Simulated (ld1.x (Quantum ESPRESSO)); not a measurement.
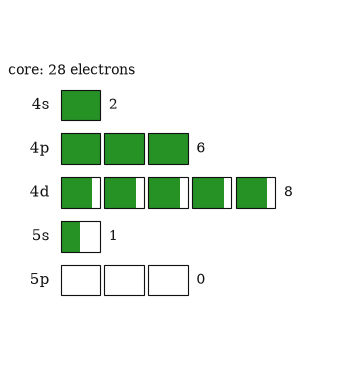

The valence shells of the reference configuration: a box for each of the 2l + 1 orbitals, shaded by the share of the shell that is filled, with the electron count at the right.

## Run report: Rh, pseudopotential generation (part 1 of 2)

- system: rhodium (Rh, Z = 45), core [Ar] 3d10, reference valence 4s2 4p6 4d8 5s1 5p0, valence charge 17.
- method: TM potential, Wu–Cohen, scalar-relativistic, made with ld1.x (Quantum ESPRESSO) 7.5

### Summary

- outcome: generated; the pseudo-atom misses its reference levels by up to 0.82 eV (5s, which has no pseudo-wave of its own)
- reference test: the pseudo-atom misses its own reference levels by up to 0.82 eV
- cutoffs needed: 140 Ry and 230 Ry (the cutoffs, on a coarse ladder, from which the occupation-weighted sum of valence levels, in a spherical-Bessel basis at the reference potential, stays within 10 and 1 mRy of its value at 400 Ry); ghost states and empty shells don't enter this sum
- ghost test: no ghost state below the valence levels in the s, p, d, f channels (spherical-Bessel basis up to 400 Ry, 20 bohr box)
- largest excitation error: -2907 meV (all-electron minus pseudo) for 4s2 4p6 4d6 5s0 5p0, out of 7 test configurations
- range over which the phases arctan(r u′/u) at the test radius agree within 0.05 rad (a looser test near the poles than one of phase shifts): s: up to about -1.2 Ry; p: up to about 1.0 Ry; d: over the whole range computed; f: up to about 2.7 Ry
- hardware: 1 CPU thread, shared host
- wall time: 2.2 s

### Notes

An excitation error of 2907 meV in its own tests makes this a poorly transferable potential.

### The input
```
 &input
   title='Rh', zed=45., rel=1, dft='WC', iswitch=3,
   config='[Kr] 4d8 4f-2 5s1 5p0',
   nld=4, rlderiv=1.90, eminld=-8.0, emaxld=5.0, deld=0.04
 /
 &inputp
   pseudotype=2, tm=.true., lloc=3,
   nlcc=.true., new_core_ps=.true., rcore=0.95,
   file_pseudopw='Rh.UPF', file_wfcaegen='ae.wfc', file_wfcncgen='nc.wfc', file_beta='beta', file_chi='chi'
 /
4
4S  1  0   2.00   0.00  1.00  1.00  0.0
4P  2  1   6.00   0.00  1.55  1.55  0.0
4D  3  2   8.00   0.00  1.75  1.75  0.0
4F  4  3  -2.00   0.40  1.75  1.75  0.0
 &test
   configts(1)='4s2 4p6 4d8 5s1 5p0'
 /
```

### Input of the test run
```
 &input
   title='Rh', zed=45., rel=1, dft='WC', iswitch=2,
   config='[Kr] 4d8 4f-2 5s1 5p0'
 /
 &test
   file_pseudo='Rh.UPF', nconf=8,
   configts(1)='4s2 4p6 4d8 5s1 5p0',
   configts(2)='4s2 4p6 4d8 5s0 5p0',
   configts(3)='4s2 4p6 4d7 5s0 5p0',
   configts(4)='4s2 4p6 4d6 5s0 5p0',
   configts(5)='4s2 4p6 4d8 5s0 5p1',
   configts(6)='4s2 4p6 4d7 5s1 5p1',
   configts(7)='4s2 4p6 4d8.5 5s0.5 5p0',
   configts(8)='4s2 4p6 4d8 5s0.5 5p0'
 /
```

Launched with:
```bash
ld1.x < Rh.in > Rh.out
```

### The program's output
```
     Program LD1 v.7.5
     --------------------------- All-electron run ----------------------------

     Rh
     scalar relativistic calculation

     atomic number is 45.00
     dft =WC   lsd =0 sic =0 latt =0  beta=0.20 tr2=1.0E-14
     Exchange-correlation= WC
                           (   1   4  11   4   0   0   0)
     mesh =1233 r(mesh) =  98.82371 a.u. xmin = -7.00 dx = 0.01250
     1 Ry =  13.60569312 eV, c = 137.03599908

     n l     nl                  e(Ry)          e(Ha)          e(eV)
     1 0     1S 1( 2.00)     -1693.0728      -846.5364    -23035.4288
     2 0     2S 1( 2.00)      -245.4515      -122.7258     -3339.5381
     2 1     2P 1( 6.00)      -220.0251      -110.0125     -2993.5937
     3 0     3S 1( 2.00)       -43.8461       -21.9231      -596.5570
     3 1     3P 1( 6.00)       -35.4856       -17.7428      -482.8063
     4 0     4S 1( 2.00)        -6.0615        -3.0307       -82.4708
     4 1     4P 1( 6.00)        -3.7044        -1.8522       -50.4003
     3 2     3D 1(10.00)       -22.0994       -11.0497      -300.6780
     4 2     4D 1( 8.00)        -0.4371        -0.2185        -5.9470
     5 0     5S 1( 1.00)        -0.3172        -0.1586        -4.3152
     5 1     5P 1( 0.00)        -0.0565        -0.0283        -0.7693

     final scf error:  7.7E-15 reached in  27 iterations

     Etot =   -9566.893951 Ry,   -4783.446975 Ha, -130164.223233 eV

     Ekin =    9907.932335 Ry,    4953.966168 Ha,  134804.286836 eV
     Encl =  -23094.290561 Ry,  -11547.145281 Ha, -314213.830272 eV
     Eh   =    3895.103327 Ry,    1947.551664 Ha,   52995.580553 eV
     Exc  =    -275.639052 Ry,    -137.819526 Ha,   -3750.260350 eV

     normalization and overlap integrals

     s(1S/1S) =  1.000000  <r> =   0.0326  <r2> =    0.0014  r(max) =   0.0211
     s(2S/2S) =  1.000000  <r> =   0.1419  <r2> =    0.0238  r(max) =   0.1201
     s(2P/2P) =  1.000000  <r> =   0.1237  <r2> =    0.0187  r(max) =   0.0959
     s(3S/3S) =  1.000000  <r> =   0.3909  <r2> =    0.1748  r(max) =   0.3520
     s(3P/3P) =  1.000000  <r> =   0.3906  <r2> =    0.1773  r(max) =   0.3433
     s(4S/4S) =  1.000000  <r> =   0.9797  <r2> =    1.0886  r(max) =   0.8766
     s(4P/4P) =  1.000000  <r> =   1.0815  <r2> =    1.3431  r(max) =   0.9449
     s(3D/3D) =  1.000000  <r> =   0.3705  <r2> =    0.1641  r(max) =   0.2918
     s(4D/4D) =  1.000000  <r> =   1.5928  <r2> =    3.1747  r(max) =   1.1541
     s(5S/5S) =  1.000000  <r> =   3.2616  <r2> =   12.3635  r(max) =   2.6336
     s(5P/5P) =  1.000000  <r> =   5.3432  <r2> =   34.8619  r(max) =   3.7842

     ------------------------ End of All-electron run ------------------------

     --------------------- Generating NC pseudopotential ---------------------

      Generating local pot.: lloc=3, matching radius rcloc =   1.7500

      Computing core charge for nlcc:

       r > 0.96 : true rho core
      Core charge pseudized with two Bessel functions
      Integrated core pseudo-charge :   4.72

      Wfc   4S  rcut= 0.993  Using Troullier-Martins method

      Wfc   4P  rcut= 1.558  Using Troullier-Martins method

      Wfc   4D  rcut= 1.765  Using Troullier-Martins method

     ------------------- End of pseudopotential generation -------------------

     --------------------------- All-electron run ----------------------------

     Rh
     scalar relativistic calculation

     atomic number is 45.00
     dft =WC   lsd =0 sic =0 latt =0  beta=0.20 tr2=1.0E-14
     Exchange-correlation= WC
                           (   1   4  11   4   0   0   0)
     mesh =1233 r(mesh) =  98.82371 a.u. xmin = -7.00 dx = 0.01250
     1 Ry =  13.60569312 eV, c = 137.03599908

     n l     nl                  e(Ry)          e(Ha)          e(eV)
     1 0     1S 1( 2.00)     -1693.0728      -846.5364    -23035.4288
     2 0     2S 1( 2.00)      -245.4515      -122.7258     -3339.5381
     2 1     2P 1( 6.00)      -220.0251      -110.0125     -2993.5937
     3 0     3S 1( 2.00)       -43.8461       -21.9231      -596.5570
     3 1     3P 1( 6.00)       -35.4856       -17.7428      -482.8063
     4 0     4S 1( 2.00)        -6.0615        -3.0307       -82.4708
     4 1     4P 1( 6.00)        -3.7044        -1.8522       -50.4003
     3 2     3D 1(10.00)       -22.0994       -11.0497      -300.6780
     4 2     4D 1( 8.00)        -0.4371        -0.2185        -5.9470
     5 0     5S 1( 1.00)        -0.3172        -0.1586        -4.3152
     5 1     5P 1( 0.00)        -0.0565        -0.0283        -0.7693

     final scf error:  7.7E-15 reached in  27 iterations

     Etot =   -9566.893951 Ry,   -4783.446975 Ha, -130164.223233 eV

     Ekin =    9907.932335 Ry,    4953.966168 Ha,  134804.286836 eV
     Encl =  -23094.290561 Ry,  -11547.145281 Ha, -314213.830272 eV
     Eh   =    3895.103327 Ry,    1947.551664 Ha,   52995.580553 eV
     Exc  =    -275.639052 Ry,    -137.819526 Ha,   -3750.260350 eV

     normalization and overlap integrals

     s(1S/1S) =  1.000000  <r> =   0.0326  <r2> =    0.0014  r(max) =   0.0211
     s(2S/2S) =  1.000000  <r> =   0.1419  <r2> =    0.0238  r(max) =   0.1201
     s(2P/2P) =  1.000000  <r> =   0.1237  <r2> =    0.0187  r(max) =   0.0959
     s(3S/3S) =  1.000000  <r> =   0.3909  <r2> =    0.1748  r(max) =   0.3520
     s(3P/3P) =  1.000000  <r> =   0.3906  <r2> =    0.1773  r(max) =   0.3433
     s(4S/4S) =  1.000000  <r> =   0.9797  <r2> =    1.0886  r(max) =   0.8766
     s(4P/4P) =  1.000000  <r> =   1.0815  <r2> =    1.3431  r(max) =   0.9449
     s(3D/3D) =  1.000000  <r> =   0.3705  <r2> =    0.1641  r(max) =   0.2918
     s(4D/4D) =  1.000000  <r> =   1.5928  <r2> =    3.1747  r(max) =   1.1541
     s(5S/5S) =  1.000000  <r> =   3.2616  <r2> =   12.3635  r(max) =   2.6336
     s(5P/5P) =  1.000000  <r> =   5.3432  <r2> =   34.8619  r(max) =   3.7842

     ------------------------ End of All-electron run ------------------------

     Computing logarithmic derivative in   1.89100
     Computing logarithmic derivative in   1.89100
     Computing the partial wave expansion
     R is outside the sphere for l=    0 j= 0.00
     R is outside the sphere for l=    1 j= 0.00
     R is outside the sphere for l=    2 j= 0.00
       no projector for channel:   3

     ---------------------- Testing the pseudopotential ----------------------

     Rh
     scalar relativistic calculation

     atomic number is 45.00   valence charge is 17.00
     dft =WC   lsd =0 sic =0 latt =0  beta=0.20 tr2=1.0E-14
     mesh =1233 r(mesh) =  98.82371 xmin = -7.00 dx = 0.01250

     n l     nl             e AE (Ry)        e PS (Ry)    De AE-PS (Ry)
     1 0     4S   1( 2.00)       -6.06149       -6.06163        0.00014
     2 1     4P   1( 6.00)       -3.70435       -3.70436        0.00001
     3 2     4D   1( 8.00)       -0.43710       -0.43710        0.00000
     2 0     5S   1( 1.00)       -0.31716       -0.37746        0.06029  !
     3 1     5P   1( 0.00)       -0.05654       -0.06009        0.00354

     eps = 5.9E-15  iter = 13

     Etot =   -9566.893951 Ry,   -4783.446975 Ha, -130164.223233 eV
     Etotps =  -230.907169 Ry,    -115.453585 Ha,   -3141.652084 eV

     Ekin =      78.471104 Ry,      39.235552 Ha,    1067.653763 eV
     Encl =    -502.001510 Ry,    -251.000755 Ha,   -6830.078491 eV
     Ehrt =     190.503099 Ry,      95.251550 Ha,    2591.926708 eV
     Ecxc =     -33.030860 Ry,     -16.515430 Ha,    -449.407743 eV
     (Ecc =      -8.193929 Ry,      -4.096965 Ha,    -111.484090 eV)
     Epseu=      35.150997 Ry,      17.575498 Ha,     478.253678 eV

     ---------------------- End of pseudopotential test ----------------------
```

### Output of the test run (extracts)
```
     ---------------------- Testing the pseudopotential ----------------------

     Rh
     scalar relativistic calculation

     atomic number is 45.00   valence charge is 17.00
     dft =WC   lsd =0 sic =0 latt =0  beta=0.20 tr2=1.0E-14
     mesh =1233 r(mesh) =  98.82371 xmin = -7.00 dx = 0.01250

     n l     nl             e AE (Ry)        e PS (Ry)    De AE-PS (Ry)
     1 0     4S   1( 2.00)       -6.06149       -6.06163        0.00014
     2 1     4P   1( 6.00)       -3.70435       -3.70436        0.00001
     3 2     4D   1( 8.00)       -0.43710       -0.43710        0.00000
     2 0     5S   1( 1.00)       -0.31716       -0.37746        0.06030  !
     3 1     5P   1( 0.00)       -0.05654       -0.06009        0.00354

     eps = 8.5E-15  iter = 13

     Etot =   -9566.893951 Ry,   -4783.446975 Ha, -130164.223232 eV
     Etotps =  -230.907172 Ry,    -115.453586 Ha,   -3141.652129 eV

     Ekin =      78.471101 Ry,      39.235550 Ha,    1067.653716 eV
     Encl =    -502.001510 Ry,    -251.000755 Ha,   -6830.078494 eV
     Ehrt =     190.503100 Ry,      95.251550 Ha,    2591.926721 eV
     Ecxc =     -33.030860 Ry,     -16.515430 Ha,    -449.407743 eV
     (Ecc =      -8.193929 Ry,      -4.096965 Ha,    -111.484090 eV)
     Epseu=      35.150996 Ry,      17.575498 Ha,     478.253671 eV

     ---------------------- End of pseudopotential test ----------------------

     ---------------------- Testing the pseudopotential ----------------------

     Rh
     scalar relativistic calculation

     atomic number is 45.00   valence charge is 17.00
     dft =WC   lsd =0 sic =0 latt =0  beta=0.20 tr2=1.0E-14
     mesh =1233 r(mesh) =  98.82371 xmin = -7.00 dx = 0.01250

     n l     nl             e AE (Ry)        e PS (Ry)    De AE-PS (Ry)
     1 0     4S   1( 2.00)       -6.62643       -6.68854        0.06211  !
     2 1     4P   1( 6.00)       -4.27210       -4.33164        0.05954  !
     3 2     4D   1( 8.00)       -0.99884       -1.04916        0.05032  !
     2 0     5S   1( 0.00)       -0.78837       -0.91090        0.12253  !
     3 1     5P   1( 0.00)       -0.44627       -0.48874        0.04247  !

     eps = 2.8E-15  iter = 11

     Etot =   -9566.346591 Ry,   -4783.173296 Ha, -130156.776029 eV
     Etotps =  -230.269177 Ry,    -115.134589 Ha,   -3132.971760 eV
     dEtot_ae =       0.547359 Ry
     dEtot_ps =       0.637995 Ry,   Delta E=      -0.090636 Ry

     Ekin =      78.864327 Ry,      39.432163 Ha,    1073.003827 eV
     Encl =    -491.331234 Ry,    -245.665617 Ha,   -6684.901995 eV
     Ehrt =     180.253158 Ry,      90.126579 Ha,    2452.469158 eV
     Ecxc =     -32.578219 Ry,     -16.289109 Ha,    -443.249245 eV
     (Ecc =      -8.193929 Ry,      -4.096965 Ha,    -111.484090 eV)
     Epseu=      34.522791 Ry,      17.261395 Ha,     469.706495 eV

     ---------------------- End of pseudopotential test ----------------------

     ---------------------- Testing the pseudopotential ----------------------

     Rh
     scalar relativistic calculation

     atomic number is 45.00   valence charge is 17.00
     dft =WC   lsd =0 sic =0 latt =0  beta=0.20 tr2=1.0E-14
     mesh =1233 r(mesh) =  98.82371 xmin = -7.00 dx = 0.01250

     n l     nl             e AE (Ry)        e PS (Ry)    De AE-PS (Ry)
     1 0     4S   1( 2.00)       -7.60161       -7.67449        0.07288  !
     2 1     4P   1( 6.00)       -5.23501       -5.30547        0.07046  !
     3 2     4D   1( 7.00)       -1.89237       -1.95467        0.06230  !
     2 0     5S   1( 0.00)       -1.43993       -1.62285        0.18292  !
     3 1     5P   1( 0.00)       -1.00235       -1.07082        0.06846  !

     eps = 7.5E-16  iter = 11

     Etot =   -9564.912124 Ry,   -4782.456062 Ha, -130137.259104 eV
     Etotps =  -228.777794 Ry,    -114.388897 Ha,   -3112.680452 eV
     dEtot_ae =       1.981827 Ry
     dEtot_ps =       2.129379 Ry,   Delta E=      -0.147552 Ry

     Ekin =      77.031707 Ry,      38.515853 Ha,    1048.069762 eV
     Encl =    -474.156110 Ry,    -237.078055 Ha,   -6451.222530 eV
     Ehrt =     165.392459 Ry,      82.696230 Ha,    2250.279048 eV
     Ecxc =     -31.654103 Ry,     -15.827052 Ha,    -430.676016 eV
     (Ecc =      -8.193929 Ry,      -4.096965 Ha,    -111.484090 eV)
     Epseu=      34.608254 Ry,      17.304127 Ha,     470.869284 eV

     ---------------------- End of pseudopotential test ----------------------
```

(Continued in part 2.)
